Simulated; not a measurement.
## Run report: Cu16N, molecular dynamics (part 1 of 5)

Cu16N (slab, 17 atoms in the cell), computed with DFT PBE, scalar-relativistic, plane waves, PAW, PAW set soft_1, no spin polarisation.

The input holds or restrains some coordinates. It belongs to a series of runs on one base structure; here: dynamics from the last frame of the run before.

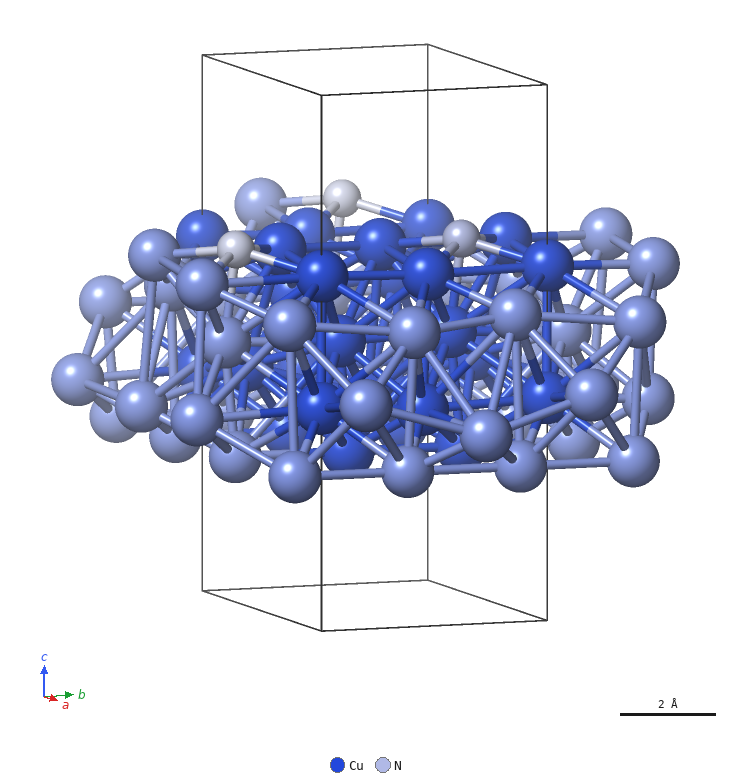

The structure as given in the input (ball-and-stick view of the cell of the calculation, with the vacuum cut short, seen slightly off an axis; neighbours outside the cell are drawn fainter). An atom can appear more than once, as a periodic image.

## Input
```yaml
accuracy: low
crystal:
  lattice:
    - [7.22, 0.0, 0.0]
    - [0.0, 5.105311, 0.0]
    - [0.0, 0.0, 16.828983]
  atoms:
    - { symbol: Cu, position: [0.25, 0.25, 0.0594213] }
    - { symbol: Cu, position: [0.75, 0.25, 0.0594213] }
    - { symbol: Cu, position: [0.25, 0.75, 0.0594213] }
    - { symbol: Cu, position: [0.75, 0.75, 0.0594213] }
    - { symbol: Cu, position: [0.02252176, -0.01482835, 0.13156925] }
    - { symbol: Cu, position: [0.4502751, -0.03990495, 0.15719383] }
    - { symbol: Cu, position: [0.01249874, 0.44128547, 0.12369945] }
    - { symbol: Cu, position: [0.48018063, 0.47651373, 0.113403] }
    - { symbol: Cu, position: [0.27832967, 0.26377253, 0.23704218] }
    - { symbol: Cu, position: [0.75049456, 0.21138275, 0.1999911] }
    - { symbol: Cu, position: [0.22603852, 0.73951521, 0.25044874] }
    - { symbol: Cu, position: [0.74432097, 0.70595682, 0.20518172] }
    - { symbol: Cu, position: [-0.03419158, 0.01976117, 0.29577831] }
    - { symbol: Cu, position: [0.59642132, 0.02935169, 0.31142595] }
    - { symbol: Cu, position: [-0.03039585, 0.48692848, 0.29230494] }
    - { symbol: Cu, position: [0.52913304, 0.50923675, 0.30717533] }
    - { symbol: "N", position: [0.77072412, 0.7417043, 0.32389305] }
basis:
  ecutwfc: 420.0
kpoints:
  mp_grid: { grid: [2, 3, 1] }
hamiltonian:
  xc: pbe
  pseudopotentials: { kind: paw, paw: { folder: soft_1 } }
scf:
  occupations: { method: fermi_dirac, width: 0.1 }
  lower_state_search: "off"
md:
  timestep: 1
  n_steps: 140
  ensemble: nvt_langevin
  temperature: 1800.0
  initial_velocities: maxwell_boltzmann
  seed: 646852
  friction: 0.02
  constraints: [{ sites: [0, 1, 2, 3] }]
```

Hardware: 4 threads of Arm Neoverse V1, 24 GiB of memory available, shared host.

Launch command:
```bash
dft run input.yaml --threads 4 --pin off --max-ram 10240MiB --backend cpu --events-out ev --progress --plain --runs-dir out
```

## What the program printed
```
Warning: md: disabling space-group detection — thermal motion breaks the input geometry's symmetry, so no spatial operation reduces the k-mesh or symmetrises the density; time reversal is kept, so that k and −k are solved as one point where they differ and the mesh holds both, and exact exchange and, on two spinor components, a DFT+U term hold to it where the run has them: on two components no moment then forms, and a state that bears one, which a typed moment (crystal.atoms[].spin; refused beside efield: under a hybrid functional) reaches, can lie lower, under hf by electronvolts; crystal.symmetry.detect: false (a key that needs symmetry detection or time reversal refuses this as the deck is read) with time_reversal: false beside it drops time reversal too
Engine: dft, aarch64-unknown-linux-gnu
Pseudopotentials: kind: paw
Pseudopotential: Cu, paw, valence charge 19, recommended cutoff 420 eV (normal), [file]
Pseudopotential: N, paw, valence charge 5, recommended cutoff 420 eV (normal), [file]
Functional definition: PBE
  parameter kappa = 0.804
  parameter beta = 0.06672455060314922
  exchange = pbe_x(kappa = kappa, mu = beta*pi^2/3)
  correlation = pbe_c(beta = beta)
Crystal: 17 atoms, lattice volume = 620.322 Å³
Basis set: ecut = 420 eV, 12089 PW (Γ), exchange–correlation on 100×72×240 points (8 copies of the dense FFT grid, shifted against one another)
Bands: 186, of which v1, the nominal top of the filled ones, is band 155 counted from 1 (154 counted from 0)
Symmetry: 1 space group operations
k-points: 4 of 6 (time reversal used)
Non-local potential: Cu, projectors of the file, l = 0: 3, l = 1: 2, l = 2: 3, l = 3: 1
Non-local potential: N, projectors of the file, l = 0: 2, l = 1: 2, l = 2: 1
PAW form: soft (Blöchl's): semilocal exchange-correlation on the pseudo side does not see the compensation charge
PAW one-centre angular grid: Cu, 590 points (default); XC on 64 Gauss nodes
PAW one-centre angular grid: N, 110 points (default); XC on 64 Gauss nodes
Initial density: superposition of atomic densities (neutral atoms: chi_scale 0, normalization atom)
Initial wavefunctions: pseudopotential atomic-orbital guess
Functional: x = pbe(κ = 0.804, μ = 0.2195149727645171), c = pbe(β = 0.06672455060314922)
SCF iter   1: F=—  HF=-106391.631051 eV  |F-HF|=—  |Δ(HF+E_count)|=         —  Δρ=1.41e-1  dr2=8.64e1  ethr=3.10e-3  ⟨swp⟩=6.8  Hψ=2968  notcnv=0  defer=38
preconditioner: auto → LDOS  [metal: Δε(μ)=0.021 eV  Ē_g=6.808 eV  σ=0.100 eV  W_gap=0.05  n_scr=150 (ndim 8)  ℏωp=20.1 eV  f_vac=0.594  D(μ)=10.65/eV (n_scr^D=62)  β→1.0]
SCF iter   2: F=—  HF=-106436.137230 eV  |F-HF|=—  |Δ(HF+E_count)|=    4.45e1  Δρ=2.32e-1  dr2=1.91e2  ethr=3.10e-3  ⟨swp⟩=4.0  Hψ=2302  notcnv=0  defer=65  recentre
SCF iter   3: F=—  HF=-106379.009118 eV  |F-HF|=—  |Δ(HF+E_count)|=    5.71e1  Δρ=5.34e-2  dr2=1.50e1  ethr=3.10e-3  ⟨swp⟩=4.0  Hψ=1973  notcnv=0  defer=69
SCF iter   4: F=—  HF=-106377.321349 eV  |F-HF|=—  |Δ(HF+E_count)|=    1.69e0  Δρ=2.48e-2  dr2=2.41e0  ethr=3.10e-3  ⟨swp⟩=2.0  Hψ=1242  notcnv=0  defer=69
SCF iter   5: F=—  HF=-106376.981937 eV  |F-HF|=—  |Δ(HF+E_count)|=   3.39e-1  Δρ=7.25e-3  dr2=2.77e-1  ethr=7.79e-4  ⟨swp⟩=2.0  Hψ=1403  notcnv=0  defer=69
SCF iter   6: F=—  HF=-106376.992970 eV  |F-HF|=—  |Δ(HF+E_count)|=   1.10e-2  Δρ=4.93e-3  dr2=1.05e-1  ethr=8.96e-5  ⟨swp⟩=2.0  Hψ=1326  notcnv=0  defer=69
SCF iter   7: F=—  HF=-106376.990198 eV  |F-HF|=—  |Δ(HF+E_count)|=   2.77e-3  Δρ=1.24e-3  dr2=9.15e-3  ethr=3.41e-5  ⟨swp⟩=2.0  Hψ=1139  notcnv=0  defer=69
SCF iter   8: F=—  HF=-106376.995011 eV  |F-HF|=—  |Δ(HF+E_count)|=   4.81e-3  Δρ=7.65e-4  dr2=3.52e-3  ethr=2.96e-6  ⟨swp⟩=2.0  Hψ=1130  notcnv=0  defer=69
SCF iter   9: F=—  HF=-106376.995896 eV  |F-HF|=—  |Δ(HF+E_count)|=   8.86e-4  Δρ=3.18e-4  dr2=9.04e-4  ethr=1.14e-6  ⟨swp⟩=2.0  Hψ=1091  notcnv=0  defer=69
SCF iter  10: F=—  HF=-106376.995991 eV  |F-HF|=—  |Δ(HF+E_count)|=   9.43e-5  Δρ=1.39e-4  dr2=1.03e-4  ethr=2.93e-7  ⟨swp⟩=2.8  Hψ=1020  notcnv=0  defer=69
SCF iter  11: F=—  HF=-106376.996058 eV  |F-HF|=—  |Δ(HF+E_count)|=   6.69e-5  Δρ=5.33e-5  dr2=1.39e-5  ethr=3.34e-8  ⟨swp⟩=2.0  Hψ=1025  notcnv=0  defer=69
SCF iter  12: F=—  HF=-106376.995824 eV  |F-HF|=—  |Δ(HF+E_count)|=   2.33e-4  Δρ=4.94e-5  dr2=1.05e-5  ethr=4.49e-9  ⟨swp⟩=2.0  Hψ=1301  notcnv=0  defer=69
SCF iter  13: F=—  HF=-106376.995830 eV  |F-HF|=—  |Δ(HF+E_count)|=   5.59e-6  Δρ=1.57e-5  dr2=1.50e-6  ethr=3.40e-9  ⟨swp⟩=2.0  Hψ=1020  notcnv=0  defer=69
SCF iter  14: F=—  HF=-106376.995833 eV  |F-HF|=—  |Δ(HF+E_count)|=   3.09e-6  Δρ=8.46e-6  dr2=4.06e-7  ethr=4.85e-10  ⟨swp⟩=2.0  Hψ=1030  notcnv=0  defer=69
SCF iter  15: F=—  HF=-106376.995834 eV  |F-HF|=—  |Δ(HF+E_count)|=   8.80e-7  Δρ=7.36e-6  dr2=2.28e-7  ethr=1.31e-10  ⟨swp⟩=2.0  Hψ=1246  notcnv=0  defer=69
SCF iter  16: F=—  HF=-106376.995834 eV  |F-HF|=—  |Δ(HF+E_count)|=   1.14e-7  Δρ=2.34e-6  dr2=2.68e-8  ethr=7.37e-11  ⟨swp⟩=2.0  Hψ=1094  notcnv=0  defer=69
SCF iter  17: F=-106376.995834 eV  HF=-106376.995834 eV  |F-HF|=5.62e-9  |Δ(HF+E_count)|=   7.80e-8  Δρ=1.09e-6  dr2=6.90e-9  ethr=5.50e-12  ⟨swp⟩=4.0  Hψ=2346  notcnv=0
SCF 1 converged in 17 iterations: F = -106376.995834 eV  dr2 = 6.90e-9
  greatest PAW one-centre occupation: 1.000 electrons in one spin orbital (limit 2), on the Cu atom at site 3 (counted from 0), in its partial waves of l = 0
md step     0: t =     0.00 fs  T =  1800.0 K  F+E_penalty+E_count = -106376.99583408 eV  E_kin = 3.024684 eV  (17 SCF iters)
Initial density: handed on by an earlier stage of this run
Initial wavefunctions: those handed on with the density
iter 1 solved again at ethr=1.47e-6 eV; its pass at ethr=3.10e-3 eV (dr2=4.56e-3 eV) is discarded
SCF iter   1: F=—  HF=-106377.000785 eV  |F-HF|=—  |Δ(HF+E_count)|=         —  Δρ=1.08e-3  dr2=3.65e-3  ethr=1.47e-6  ⟨swp⟩=3.5  Hψ=3598  notcnv=0
preconditioner: auto → LDOS  [metal: Δε(μ)=0.057 eV  Ē_g=7.576 eV  σ=0.100 eV  W_gap=0.14  n_scr=150 (ndim 8)  ℏωp=20.1 eV  f_vac=0.596  D(μ)=8.31/eV (n_scr^D=44)  β→1.0]
SCF iter   2: F=—  HF=-106377.000027 eV  |F-HF|=—  |Δ(HF+E_count)|=   7.58e-4  Δρ=6.29e-4  dr2=1.51e-3  ethr=1.18e-6  ⟨swp⟩=2.0  Hψ=1438  notcnv=0
SCF iter   3: F=—  HF=-106376.999907 eV  |F-HF|=—  |Δ(HF+E_count)|=   1.19e-4  Δρ=5.71e-4  dr2=1.23e-3  ethr=4.87e-7  ⟨swp⟩=2.0  Hψ=1442  notcnv=0
SCF iter   4: F=—  HF=-106376.999757 eV  |F-HF|=—  |Δ(HF+E_count)|=   1.51e-4  Δρ=2.43e-4  dr2=2.46e-4  ethr=3.99e-7  ⟨swp⟩=1.0  Hψ=744  notcnv=0
SCF iter   5: F=—  HF=-106376.999707 eV  |F-HF|=—  |Δ(HF+E_count)|=   4.91e-5  Δρ=1.10e-4  dr2=5.12e-5  ethr=7.98e-8  ⟨swp⟩=2.0  Hψ=1041  notcnv=0
SCF iter   6: F=—  HF=-106376.999695 eV  |F-HF|=—  |Δ(HF+E_count)|=   1.24e-5  Δρ=3.84e-5  dr2=8.59e-6  ethr=1.66e-8  ⟨swp⟩=2.0  Hψ=981  notcnv=0
SCF iter   7: F=—  HF=-106376.999461 eV  |F-HF|=—  |Δ(HF+E_count)|=   2.34e-4  Δρ=1.14e-5  dr2=8.45e-7  ethr=2.78e-9  ⟨swp⟩=2.0  Hψ=1046  notcnv=0
SCF iter   8: F=—  HF=-106376.999464 eV  |F-HF|=—  |Δ(HF+E_count)|=   2.88e-6  Δρ=5.00e-6  dr2=1.45e-7  ethr=2.73e-10  ⟨swp⟩=2.0  Hψ=1111  notcnv=0
SCF iter   9: F=—  HF=-106376.999465 eV  |F-HF|=—  |Δ(HF+E_count)|=   1.06e-6  Δρ=3.01e-6  dr2=4.82e-8  ethr=4.68e-11  ⟨swp⟩=2.0  Hψ=1067  notcnv=0
SCF iter  10: F=-106376.999465 eV  HF=-106376.999465 eV  |F-HF|=1.37e-8  |Δ(HF+E_count)|=   1.59e-7  Δρ=1.18e-6  dr2=1.14e-8  ethr=5.50e-12  ⟨swp⟩=4.0  Hψ=2357  notcnv=0
SCF 2 converged in 10 iterations: F = -106376.999465 eV  dr2 = 1.14e-8
[...]
md step     1: t =     1.00 fs  T =  1872.9 K  F+E_penalty+E_count = -106376.99946549 eV  E_kin = 3.147210 eV  (10 SCF iters)
[... from here on the SCF iterations and repeated set-up lines of each step are left out, up to the last step ...]
md step     2: t =     2.00 fs  T =  1541.0 K  F+E_penalty+E_count = -106377.00052970 eV  E_kin = 2.589458 eV  (10 SCF iters)
md step     3: t =     3.00 fs  T =  1476.7 K  F+E_penalty+E_count = -106377.00065852 eV  E_kin = 2.481469 eV  (10 SCF iters)
md step     4: t =     4.00 fs  T =  1383.5 K  F+E_penalty+E_count = -106376.99411626 eV  E_kin = 2.324889 eV  (10 SCF iters)
md step     5: t =     5.00 fs  T =  1344.3 K  F+E_penalty+E_count = -106376.98077859 eV  E_kin = 2.258976 eV  (7 SCF iters)
md step     6: t =     6.00 fs  T =  1471.1 K  F+E_penalty+E_count = -106376.96505887 eV  E_kin = 2.471950 eV  (7 SCF iters)
md step     7: t =     7.00 fs  T =  1478.1 K  F+E_penalty+E_count = -106376.94855982 eV  E_kin = 2.483810 eV  (7 SCF iters)
md step     8: t =     8.00 fs  T =  1492.0 K  F+E_penalty+E_count = -106376.93046354 eV  E_kin = 2.507127 eV  (7 SCF iters)
md step     9: t =     9.00 fs  T =  1298.5 K  F+E_penalty+E_count = -106376.90919907 eV  E_kin = 2.181907 eV  (7 SCF iters)
md step    10: t =    10.00 fs  T =  1223.6 K  F+E_penalty+E_count = -106376.88673469 eV  E_kin = 2.056155 eV  (10 SCF iters)
md step    11: t =    11.00 fs  T =  1180.2 K  F+E_penalty+E_count = -106376.86268229 eV  E_kin = 1.983215 eV  (7 SCF iters)
md step    12: t =    12.00 fs  T =  1158.4 K  F+E_penalty+E_count = -106376.83655831 eV  E_kin = 1.946523 eV  (6 SCF iters)
md step    13: t =    13.00 fs  T =  1193.4 K  F+E_penalty+E_count = -106376.81229934 eV  E_kin = 2.005350 eV  (8 SCF iters)
md step    14: t =    14.00 fs  T =  1057.2 K  F+E_penalty+E_count = -106376.79843283 eV  E_kin = 1.776571 eV  (7 SCF iters)
md step    15: t =    15.00 fs  T =   841.6 K  F+E_penalty+E_count = -106376.80189988 eV  E_kin = 1.414164 eV  (7 SCF iters)
md step    16: t =    16.00 fs  T =   878.7 K  F+E_penalty+E_count = -106376.82027739 eV  E_kin = 1.476514 eV  (7 SCF iters)
md step    17: t =    17.00 fs  T =  1020.5 K  F+E_penalty+E_count = -106376.85251433 eV  E_kin = 1.714905 eV  (7 SCF iters)
md step    18: t =    18.00 fs  T =  1080.8 K  F+E_penalty+E_count = -106376.88892500 eV  E_kin = 1.816139 eV  (7 SCF iters)
md step    19: t =    19.00 fs  T =  1121.5 K  F+E_penalty+E_count = -106376.91664603 eV  E_kin = 1.884541 eV  (7 SCF iters)
md step    20: t =    20.00 fs  T =  1110.5 K  F+E_penalty+E_count = -106376.93574445 eV  E_kin = 1.866056 eV  (10 SCF iters)
md step    21: t =    21.00 fs  T =  1147.9 K  F+E_penalty+E_count = -106376.95325105 eV  E_kin = 1.928908 eV  (8 SCF iters)
md step    22: t =    22.00 fs  T =  1204.0 K  F+E_penalty+E_count = -106376.97049739 eV  E_kin = 2.023127 eV  (7 SCF iters)
md step    23: t =    23.00 fs  T =  1166.4 K  F+E_penalty+E_count = -106376.98432982 eV  E_kin = 1.960024 eV  (7 SCF iters)
md step    24: t =    24.00 fs  T =  1170.1 K  F+E_penalty+E_count = -106376.99265116 eV  E_kin = 1.966290 eV  (7 SCF iters)
md step    25: t =    25.00 fs  T =  1183.3 K  F+E_penalty+E_count = -106376.99704256 eV  E_kin = 1.988370 eV  (7 SCF iters)
md step    26: t =    26.00 fs  T =  1376.6 K  F+E_penalty+E_count = -106376.99721990 eV  E_kin = 2.313231 eV  (7 SCF iters)
md step    27: t =    27.00 fs  T =  1441.0 K  F+E_penalty+E_count = -106376.99269836 eV  E_kin = 2.421418 eV  (7 SCF iters)
md step    28: t =    28.00 fs  T =  1292.0 K  F+E_penalty+E_count = -106376.98265806 eV  E_kin = 2.171083 eV  (7 SCF iters)
md step    29: t =    29.00 fs  T =  1349.9 K  F+E_penalty+E_count = -106376.97427571 eV  E_kin = 2.268368 eV  (7 SCF iters)
md step    30: t =    30.00 fs  T =  1358.8 K  F+E_penalty+E_count = -106376.96962567 eV  E_kin = 2.283221 eV  (9 SCF iters)
md step    31: t =    31.00 fs  T =  1154.4 K  F+E_penalty+E_count = -106376.96413591 eV  E_kin = 1.939764 eV  (7 SCF iters)
md step    32: t =    32.00 fs  T =  1235.8 K  F+E_penalty+E_count = -106376.95560180 eV  E_kin = 2.076671 eV  (7 SCF iters)
md step    33: t =    33.00 fs  T =  1148.0 K  F+E_penalty+E_count = -106376.94551767 eV  E_kin = 1.929150 eV  (6 SCF iters)
md step    34: t =    34.00 fs  T =  1086.3 K  F+E_penalty+E_count = -106376.93119409 eV  E_kin = 1.825476 eV  (7 SCF iters)
md step    35: t =    35.00 fs  T =  1068.5 K  F+E_penalty+E_count = -106376.91151357 eV  E_kin = 1.795523 eV  (7 SCF iters)
md step    36: t =    36.00 fs  T =   986.0 K  F+E_penalty+E_count = -106376.89699941 eV  E_kin = 1.656839 eV  (7 SCF iters)
md step    37: t =    37.00 fs  T =  1012.2 K  F+E_penalty+E_count = -106376.88625516 eV  E_kin = 1.700839 eV  (7 SCF iters)
md step    38: t =    38.00 fs  T =  1057.3 K  F+E_penalty+E_count = -106376.87298652 eV  E_kin = 1.776744 eV  (7 SCF iters)
md step    39: t =    39.00 fs  T =  1010.9 K  F+E_penalty+E_count = -106376.85986399 eV  E_kin = 1.698680 eV  (7 SCF iters)
md step    40: t =    40.00 fs  T =  1021.5 K  F+E_penalty+E_count = -106376.85033876 eV  E_kin = 1.716551 eV  (9 SCF iters)
md step    41: t =    41.00 fs  T =   994.8 K  F+E_penalty+E_count = -106376.83939391 eV  E_kin = 1.671632 eV  (7 SCF iters)
md step    42: t =    42.00 fs  T =   917.7 K  F+E_penalty+E_count = -106376.82919962 eV  E_kin = 1.542115 eV  (7 SCF iters)
md step    43: t =    43.00 fs  T =   837.8 K  F+E_penalty+E_count = -106376.82483056 eV  E_kin = 1.407758 eV  (7 SCF iters)
md step    44: t =    44.00 fs  T =   688.2 K  F+E_penalty+E_count = -106376.82771448 eV  E_kin = 1.156518 eV  (7 SCF iters)
md step    45: t =    45.00 fs  T =   819.3 K  F+E_penalty+E_count = -106376.83882332 eV  E_kin = 1.376780 eV  (7 SCF iters)
md step    46: t =    46.00 fs  T =   883.7 K  F+E_penalty+E_count = -106376.85125399 eV  E_kin = 1.485020 eV  (6 SCF iters)
md step    47: t =    47.00 fs  T =   761.2 K  F+E_penalty+E_count = -106376.86063036 eV  E_kin = 1.279185 eV  (6 SCF iters)
md step    48: t =    48.00 fs  T =   657.7 K  F+E_penalty+E_count = -106376.86582881 eV  E_kin = 1.105257 eV  (6 SCF iters)
md step    49: t =    49.00 fs  T =   679.0 K  F+E_penalty+E_count = -106376.86805604 eV  E_kin = 1.140920 eV  (7 SCF iters)
md step    50: t =    50.00 fs  T =   861.1 K  F+E_penalty+E_count = -106376.86835304 eV  E_kin = 1.446994 eV  (8 SCF iters)
md step    51: t =    51.00 fs  T =   857.7 K  F+E_penalty+E_count = -106376.86641735 eV  E_kin = 1.441319 eV  (8 SCF iters)
md step    52: t =    52.00 fs  T =   906.1 K  F+E_penalty+E_count = -106376.85969224 eV  E_kin = 1.522551 eV  (7 SCF iters)
md step    53: t =    53.00 fs  T =   937.7 K  F+E_penalty+E_count = -106376.84639643 eV  E_kin = 1.575771 eV  (7 SCF iters)
md step    54: t =    54.00 fs  T =  1029.3 K  F+E_penalty+E_count = -106376.82602459 eV  E_kin = 1.729536 eV  (7 SCF iters)
md step    55: t =    55.00 fs  T =   943.6 K  F+E_penalty+E_count = -106376.80113837 eV  E_kin = 1.585675 eV  (7 SCF iters)
md step    56: t =    56.00 fs  T =   951.3 K  F+E_penalty+E_count = -106376.77511058 eV  E_kin = 1.598524 eV  (7 SCF iters)
md step    57: t =    57.00 fs  T =   815.5 K  F+E_penalty+E_count = -106376.75099473 eV  E_kin = 1.370292 eV  (7 SCF iters)
md step    58: t =    58.00 fs  T =   635.2 K  F+E_penalty+E_count = -106376.73376284 eV  E_kin = 1.067384 eV  (7 SCF iters)
md step    59: t =    59.00 fs  T =   663.2 K  F+E_penalty+E_count = -106376.72514474 eV  E_kin = 1.114490 eV  (6 SCF iters)
md step    60: t =    60.00 fs  T =   669.7 K  F+E_penalty+E_count = -106376.71865700 eV  E_kin = 1.125267 eV  (9 SCF iters)
md step    61: t =    61.00 fs  T =   676.9 K  F+E_penalty+E_count = -106376.70802200 eV  E_kin = 1.137454 eV  (7 SCF iters)
md step    62: t =    62.00 fs  T =   832.0 K  F+E_penalty+E_count = -106376.69503293 eV  E_kin = 1.398149 eV  (7 SCF iters)
```

The PBE dynamics run behind this (17 atoms in its input) took 38 min of wall time on 4 threads of Arm Neoverse V1. The machine was shared, so the time is rough. The program was a development build.
